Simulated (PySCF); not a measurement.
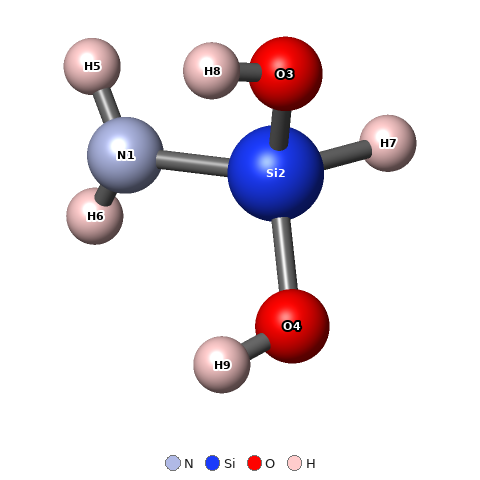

Structure of SiNH₅O₂, SMILES N[SiH](O)O.

GIAO shifts, PBE0/cc-pVDZ with PySCF 2.14.0, at a PBE0-D3(BJ)/def2-SVP geometry (no frequency check), against TMS for ¹H and TMS for ²⁹Si computed at the same level. Gas phase, fully decoupled, line heights follow the number of nuclei, widths are arbitrary (no quadrupolar broadening); values of one conformer, averaged over methyl-type rotors and exact or near symmetry. Protons on N, O or S are those of the isolated molecule, without hydrogen bonds to neighbours or exchange.

Q: Which ¹H signals does it give?

A: 3 signals.


```
δ (ppm)  nuclei   atoms
   4.42       1      H7
   0.87       2  H8, H9
   0.05       2  H5, H6
```

Q: Predict the ²⁹Si spectrum.

A: 1 signal.


```tsv
δ (ppm)	nuclei	atoms
−36.3	1	Si2
```

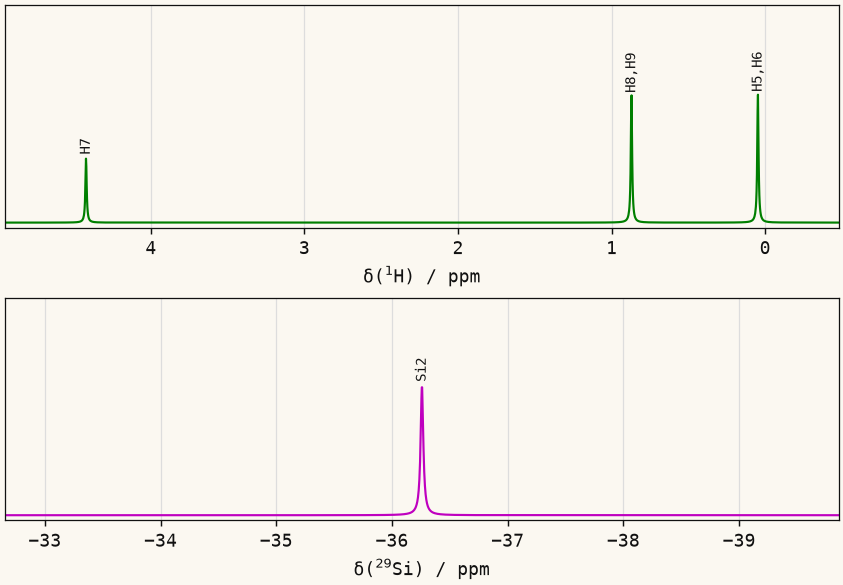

The PBE0/cc-pVDZ NMR shielding run behind this (9 atoms in its input) took 4.9 s (wall time) on one thread of Arm Neoverse V1, with a peak memory of 0.45 GiB. The host was shared with other jobs, which can slow a run.
